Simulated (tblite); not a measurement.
# Geometry relaxation of Si3H7Cl

The run: geometry relaxation of Si3H7Cl. Method and program: GFN2-xTB geometry optimisation, gas phase (tblite 0.8.0).

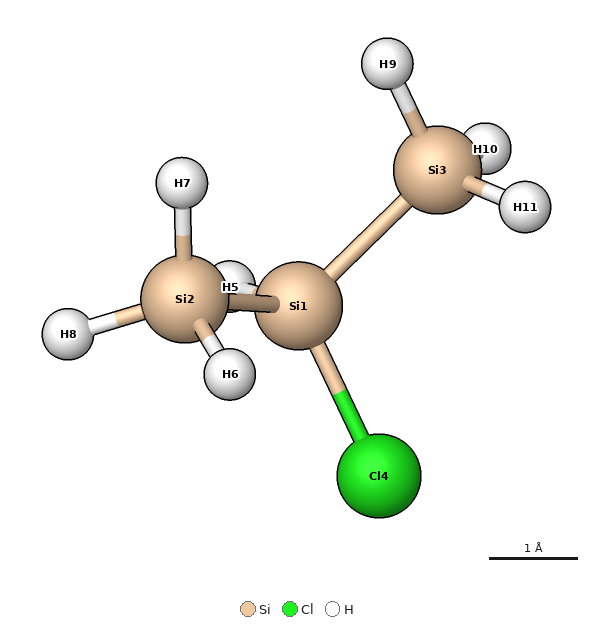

Figure 1. The input geometry (ball-and-stick view, seen at a tilt; atoms are numbered from 1 in the order of the input).

### Input file
```
{"job": {"kind": "relax", "xc": "GFN2-xTB", "basis": "xTB"}, "charge": 0, "multiplicity": 1}
Si     0.952351     0.121133    -0.615417
Si     1.448762     0.878327     1.407248
Si    -0.351985     1.587580    -1.648016
Cl     2.763146    -0.122546    -1.737064
H      0.306491    -1.109887    -0.495458
H      2.637458     1.671389     1.368572
H      0.400141     1.699216     1.893236
H      1.637655    -0.214050     2.307866
H     -1.336236     2.067377    -0.736427
H     -1.006409     0.939897    -2.728377
H      0.406834     2.673865    -2.101390
```

The first line tells a small driver script what to run in tblite; the rest is the geometry in Å.

Run on 1 CPU thread, shared host.

Run as:
```bash
OMP_NUM_THREADS=1 python <driver script> task.json out
```

### Output
```
step      E/eV     max force
  0    -362.17235    2.223
  1    -362.36214    1.345
  2    -362.50941    0.465
  3    -362.52779    0.525
  4    -362.56916    0.405
  5    -362.59019    0.360
  6    -362.61807    0.361
  7    -362.64401    0.475
  8    -362.66252    0.444
  9    -362.67535    0.283
 10    -362.68383    0.193
 11    -362.68677    0.130
 12    -362.68828    0.125
 13    -362.68936    0.092
 14    -362.69075    0.134
 15    -362.69255    0.166
 16    -362.69395    0.120
 17    -362.69455    0.055
 18    -362.69482    0.045
 19    -362.69516    0.072
 20    -362.69579    0.120
 21    -362.69683    0.158
 22    -362.69801    0.140
 23    -362.69878    0.070
 24    -362.69914    0.047
 25    -362.69943    0.062
 26    -362.69991    0.076
 27    -362.70065    0.112
 28    -362.70173    0.140
 29    -362.70316    0.150
 30    -362.70474    0.132
 31    -362.70599    0.100
 32    -362.70665    0.072
 33    -362.70694    0.051
 34    -362.70718    0.067
 35    -362.70755    0.084
 36    -362.70799    0.079
 37    -362.70828    0.044
 38    -362.70838    0.019
 39    -362.70841    0.015
 40    -362.70844    0.017
 41    -362.70850    0.025
 42    -362.70856    0.025
 43    -362.70860    0.015
 44    -362.70861    0.006
```

### Trajectory as extended XYZ (Å, eV, eV/Å), 10 of the 45 frames kept, from step=0 to step=44
```
11
Properties=species:S:1:pos:R:3:forces:R:3 step=0 energy=-362.17235
Si    0.9524    0.1211   -0.6154    1.9180  -0.0070  -1.1240
Si    1.4488    0.8783    1.4072    0.6990  -0.0030   0.6670
Si   -0.3520    1.5876   -1.6480   -0.5740  -0.1170  -0.3080
Cl    2.7631   -0.1225   -1.7371   -0.8770  -0.0330   0.5010
H     0.3065   -1.1099   -0.4955   -0.5880  -1.6740  -0.0480
H     2.6375    1.6714    1.3686    0.6000   0.4100   0.1460
H     0.4001    1.6992    1.8932   -0.7520   0.5730   0.4230
H     1.6377   -0.2141    2.3079    0.1340  -0.4590   0.6500
H    -1.3362    2.0674   -0.7364   -0.6290   0.3220   0.4870
H    -1.0064    0.9399   -2.7284   -0.5750  -0.2230  -0.8300
H     0.4068    2.6739   -2.1014    0.6440   1.2110  -0.5650
11
Properties=species:S:1:pos:R:3:forces:R:3 step=5 energy=-362.59019
Si    1.0052    0.0786   -0.6443   -0.1220   0.2820   0.0840
Si    1.4904    0.8823    1.4661    0.1840  -0.0580   0.0900
Si   -0.3799    1.6046   -1.6973   -0.0800  -0.0520  -0.0970
Cl    2.7306   -0.1572   -1.7278   -0.1250  -0.1340   0.0470
H     0.3189   -1.2141   -0.5302    0.1500  -0.1610  -0.1290
H     2.7074    1.7196    1.4138   -0.2100  -0.1560   0.2040
H     0.3681    1.7248    1.9258    0.2170  -0.1420   0.0060
H     1.6608   -0.2465    2.4003    0.0480   0.3010   0.0390
H    -1.3809    2.0914   -0.7171    0.1850  -0.0790  -0.2980
H    -1.0784    0.9489   -2.8206    0.0160   0.3210   0.0970
H     0.4160    2.7598   -2.1540   -0.2640  -0.1230  -0.0410
11
Properties=species:S:1:pos:R:3:forces:R:3 step=10 energy=-362.68383
Si    0.9685    0.0917   -0.6196    0.0470  -0.1240  -0.0260
Si    1.5332    0.8651    1.5017   -0.1230  -0.0490  -0.1320
Si   -0.3926    1.5985   -1.7467    0.0830  -0.0410   0.0510
Cl    2.6848   -0.2208   -1.7158   -0.0070   0.0140   0.0100
H     0.3973   -1.2776   -0.5947    0.0240   0.1880   0.0340
H     2.7174    1.7180    1.5096    0.0930  -0.0080   0.0420
H     0.4159    1.6974    1.9516   -0.0300   0.0260   0.0610
H     1.6988   -0.1933    2.4916    0.0780  -0.0380   0.0980
H    -1.3719    2.0899   -0.7827   -0.1310   0.0330   0.0610
H    -1.1331    1.0449   -2.8736   -0.0480   0.0030  -0.1200
H     0.3400    2.7784   -2.2065    0.0140  -0.0040  -0.0790
11
Properties=species:S:1:pos:R:3:forces:R:3 step=15 energy=-362.69255
Si    0.9743    0.0895   -0.6235    0.0790   0.1350  -0.0550
Si    1.5265    0.8562    1.4995    0.0460   0.0150   0.0930
Si   -0.3969    1.5949   -1.7483   -0.0620   0.0150  -0.0320
Cl    2.6899   -0.2265   -1.7189   -0.0180   0.0200   0.0180
H     0.4008   -1.2601   -0.5916   -0.0740  -0.0740   0.0300
H     2.7249    1.7021    1.5290   -0.0240  -0.0510  -0.0080
H     0.4174    1.6962    1.9674    0.0100  -0.0260   0.0100
H     1.7209   -0.1850    2.5139    0.0100   0.0140  -0.0230
H    -1.3913    2.0903   -0.7874    0.0090  -0.0270  -0.0430
H    -1.1408    1.0631   -2.8950    0.0230   0.0090   0.0230
H     0.3325    2.7717   -2.2303    0.0000  -0.0300  -0.0130
11
Properties=species:S:1:pos:R:3:forces:R:3 step=20 energy=-362.69579
Si    0.9831    0.1067   -0.6290   -0.0790  -0.0530   0.0730
Si    1.5283    0.8536    1.5091    0.0210  -0.0180  -0.0250
Si   -0.4041    1.5956   -1.7546    0.0170  -0.0070  -0.0200
Cl    2.6923   -0.2205   -1.7178    0.0220   0.0100  -0.0120
H     0.3882   -1.2471   -0.5804    0.0230   0.0960   0.0040
H     2.7305    1.6884    1.5324    0.0170   0.0080   0.0060
H     0.4185    1.6894    1.9782    0.0040  -0.0090   0.0230
H     1.7315   -0.1870    2.5190   -0.0020  -0.0210  -0.0030
H    -1.4010    2.0846   -0.7973   -0.0110  -0.0010  -0.0170
H    -1.1411    1.0652   -2.9022   -0.0110  -0.0240  -0.0180
H     0.3320    2.7635   -2.2427   -0.0020   0.0200  -0.0130
11
Properties=species:S:1:pos:R:3:forces:R:3 step=24 energy=-362.69914
Si    0.9768    0.1324   -0.6171    0.0110  -0.0050   0.0150
Si    1.5442    0.8459    1.5252    0.0010   0.0030  -0.0040
Si   -0.4079    1.5941   -1.7786   -0.0100   0.0080   0.0050
Cl    2.6867   -0.2054   -1.7100   -0.0060   0.0060   0.0070
H     0.3729   -1.2088   -0.5631   -0.0170  -0.0350   0.0010
H     2.7518    1.6761    1.5412   -0.0230  -0.0060   0.0240
H     0.4274    1.6687    2.0040    0.0360   0.0070   0.0290
H     1.7448   -0.2037    2.5298    0.0070   0.0030  -0.0430
H    -1.4160    2.0729   -0.8285   -0.0160   0.0290  -0.0050
H    -1.1504    1.0576   -2.9216    0.0330  -0.0270  -0.0110
H     0.3278    2.7625   -2.2665   -0.0160   0.0170  -0.0180
11
Properties=species:S:1:pos:R:3:forces:R:3 step=29 energy=-362.70316
Si    0.9668    0.1513   -0.5988   -0.0940   0.0080  -0.1170
Si    1.5591    0.8407    1.5354   -0.0250   0.0080   0.0090
Si   -0.4156    1.5994   -1.7985    0.0080  -0.0030   0.0150
Cl    2.6761   -0.1820   -1.6945   -0.0030  -0.0190   0.0030
H     0.3449   -1.1868   -0.5420    0.0350   0.0210  -0.0060
H     2.7640    1.6652    1.5668    0.0660   0.0410   0.0010
H     0.4625    1.6558    2.0573   -0.0450   0.0520   0.0360
H     1.7639   -0.2312    2.5069    0.0290  -0.0790   0.0350
H    -1.4431    2.0848   -0.8688    0.0140   0.0080  -0.0440
H    -1.1289    1.0221   -2.9458    0.0570   0.0140   0.0550
H     0.3085    2.7731   -2.3031   -0.0430  -0.0510   0.0140
11
Properties=species:S:1:pos:R:3:forces:R:3 step=34 energy=-362.70718
Si    0.9443    0.1761   -0.5935    0.0500   0.0320   0.0310
Si    1.5712    0.8365    1.5505   -0.0170   0.0170   0.0240
Si   -0.4238    1.6037   -1.8172    0.0010   0.0060   0.0110
Cl    2.6632   -0.1631   -1.6785   -0.0290  -0.0210   0.0020
H     0.3236   -1.1596   -0.5231    0.0170  -0.0130  -0.0210
H     2.7848    1.6565    1.5928   -0.0080  -0.0150  -0.0210
H     0.4918    1.6501    2.1192   -0.0030   0.0000   0.0020
H     1.7900   -0.2702    2.4869    0.0070  -0.0050  -0.0170
H    -1.4708    2.0986   -0.9198   -0.0250   0.0110  -0.0050
H    -1.0979    0.9885   -2.9626   -0.0080  -0.0160  -0.0100
H     0.2820    2.7754   -2.3399    0.0160   0.0040   0.0030
11
Properties=species:S:1:pos:R:3:forces:R:3 step=39 energy=-362.70841
Si    0.9434    0.1913   -0.5826   -0.0080  -0.0040  -0.0060
Si    1.5717    0.8385    1.5627    0.0040  -0.0040  -0.0080
Si   -0.4272    1.6058   -1.8206   -0.0030   0.0050   0.0000
Cl    2.6523   -0.1642   -1.6743    0.0060  -0.0040  -0.0040
H     0.3252   -1.1472   -0.5234    0.0040   0.0020   0.0000
H     2.7905    1.6498    1.5933   -0.0020   0.0040  -0.0030
H     0.4976    1.6503    2.1430    0.0040  -0.0080   0.0110
H     1.8009   -0.2866    2.4739   -0.0050   0.0090   0.0060
H    -1.4875    2.1065   -0.9411   -0.0110   0.0020  -0.0080
H    -1.0866    0.9726   -2.9663    0.0000  -0.0020   0.0070
H     0.2780    2.7755   -2.3497    0.0110   0.0010   0.0050
11
Properties=species:S:1:pos:R:3:forces:R:3 step=44 energy=-362.70861
Si    0.9420    0.1936   -0.5836    0.0010  -0.0050   0.0030
Si    1.5727    0.8381    1.5620    0.0010   0.0010   0.0020
Si   -0.4288    1.6084   -1.8211    0.0010  -0.0020   0.0010
Cl    2.6514   -0.1658   -1.6747   -0.0020   0.0030  -0.0020
H     0.3265   -1.1456   -0.5235   -0.0040  -0.0010   0.0000
H     2.7907    1.6506    1.5918   -0.0020   0.0020  -0.0040
H     0.5011    1.6460    2.1519   -0.0020   0.0000   0.0000
H     1.8009   -0.2859    2.4744    0.0050  -0.0010   0.0020
H    -1.4952    2.1088   -0.9487    0.0010   0.0030  -0.0040
H    -1.0849    0.9685   -2.9646    0.0010   0.0030  -0.0040
H     0.2818    2.7757   -2.3491   -0.0010  -0.0020   0.0040
```

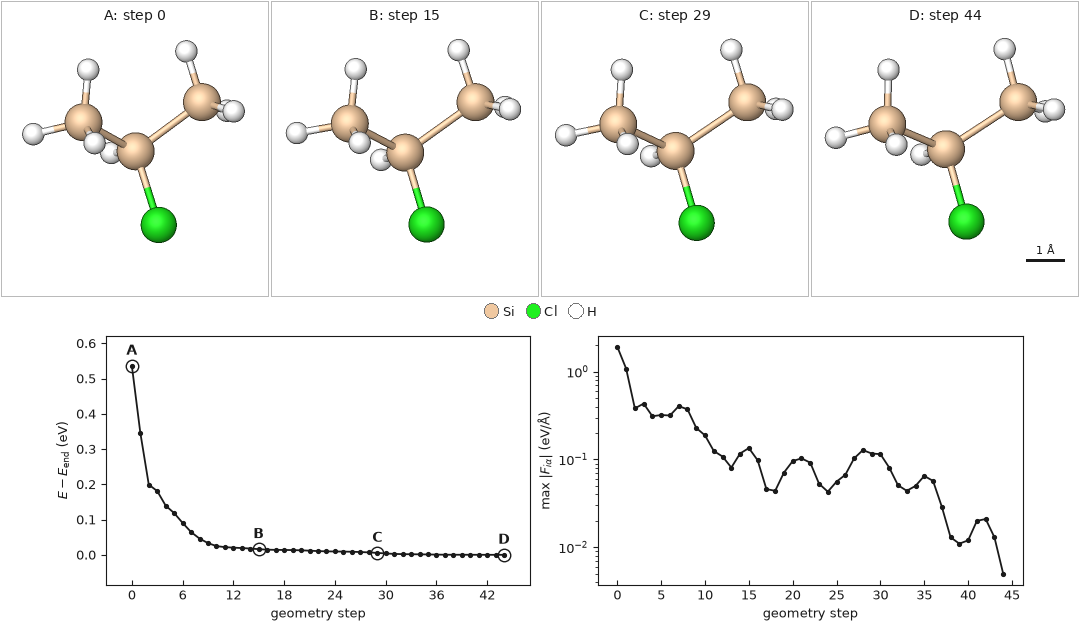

Figure 2. Frames of the relaxation (ball-and-stick view, seen at a tilt) above the curves, on which the letters mark them (steps are counted from 0).

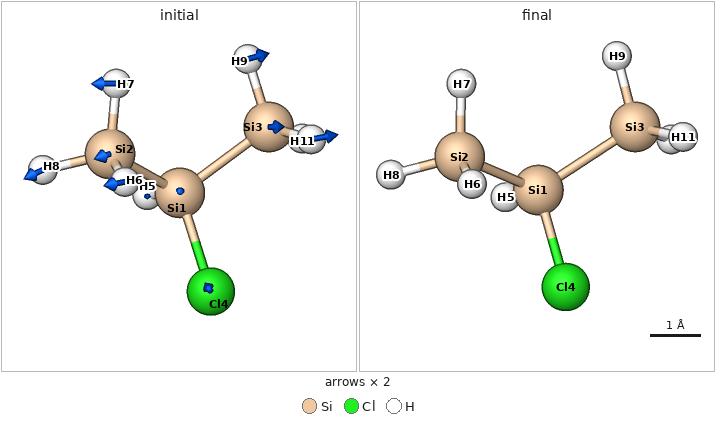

Figure 3. Before (left) and after (right) the relaxation, at one scale (ball-and-stick view, seen at a tilt). The blue arrows give the displacements, magnified 2 times. After 44 geometry steps the energy has fallen by 0.536 eV. The largest force component goes from 1.9 to 0.005 eV/Å. The atom that moves furthest after the best rigid fit is H11 (0.30 Å). Largest moves by element: H 0.30 Å, Si 0.20 Å, Cl 0.14 Å. Among the contacts that change: Si1–Si2 2.216 → 2.327 Å, Si1–Cl4 2.144 → 2.060 Å, Si1–H5 1.395 → 1.475 Å, Si3–H11 1.400 → 1.465 Å. Among the angles that change: Si2–Si1–Si3 109.3° → 118.8°, Cl4–Si1–H5 109.6° → 102.1°, Si1–Si3–H10 108.9° → 114.4°. (Atoms are counted from 1 in the order of the input.)

### Key numbers

```csv
quantity,value
outcome,converged
total energy,−362.7086 eV
wall time,1.1 s
peak memory,0.18 GiB
```

Hardware used: one thread of Arm Neoverse V1. The machine was shared with other jobs.
